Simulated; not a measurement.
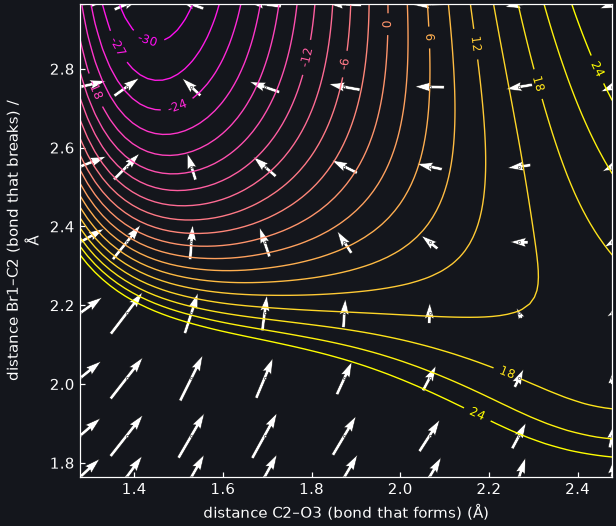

Energy landscape of the reacting system CH₄BrO (fragments CH₃Br + HO where the first distance is long, Br + CH₄O where the second is long), charge −1. 
- First axis: distance C2–O3 (bond that forms). Second axis: distance Br1–C2 (bond that breaks).
- Relaxed at each point: all other coordinates.
- The grid has 8 × 8 points.
- Points are written as (first, second).
- All energies are given in kcal/mol relative to a guessed transition structure relaxed with its forming and breaking bonds held.
- The reference is spin-restricted, so regions where a bond is pulled apart into radicals lie too high.
- Computed with RKS PBE0-D4/def2-SVPD.

Drawn: contour lines labelled in kcal/mol (none above 24), dots at the grid points, arrows along the force (downhill), their lengths compressed. Between grid points the surface is interpolated. 

Q: Describe this landscape.

A: The lowest grid point is at (1.383 Å, 2.964 Å), −31 kcal/mol from a guessed transition structure relaxed with its forming and breaking bonds held. It lies in a valley that leaves the map towards separated partners. The highest grid point, (1.278 Å, 1.764 Å), lies 186 kcal/mol above the lowest.

The input of one point:

```yaml
crystal:
  periodic: [false, false, false]
  atoms:
    - { symbol: Br, position_ang: [-1.970909, -0.406473, 1.976555] }
    - { symbol: C, position_ang: [0.001269, 0.04153, -0.190264] }
    - { symbol: O, position_ang: [0.952928, 0.244019, -1.173133] }
    - { symbol: H, position_ang: [0.067459, -0.961206, 0.240399] }
    - { symbol: H, position_ang: [-0.987921, 0.151529, -0.63612] }
    - { symbol: H, position_ang: [0.089585, 0.771557, 0.618804] }
    - { symbol: H, position_ang: [1.847591, 0.159043, -0.836241] }
total_charge: -1
basis:
  gaussian: { orbitals: def2-SVPD }
hamiltonian:
  xc: pbe0
  dispersion: d4
output:
  forces: true
relax:
  f_tol: 0.02
  max_steps: 50
  escape_saddle: false
  constraints: [{ distance: [1, 2] }, { distance: [0, 1] }]
scf:
  lower_state_search: "off"
```

Each point was launched as `dft run input.yaml --threads 1 --pin off --max-ram 2560MiB --backend cpu --events-out ev --progress --plain --runs-dir out`. Time for the 64 points that were run: 20 min on 1 thread of Arm Neoverse V2, on a shared host.
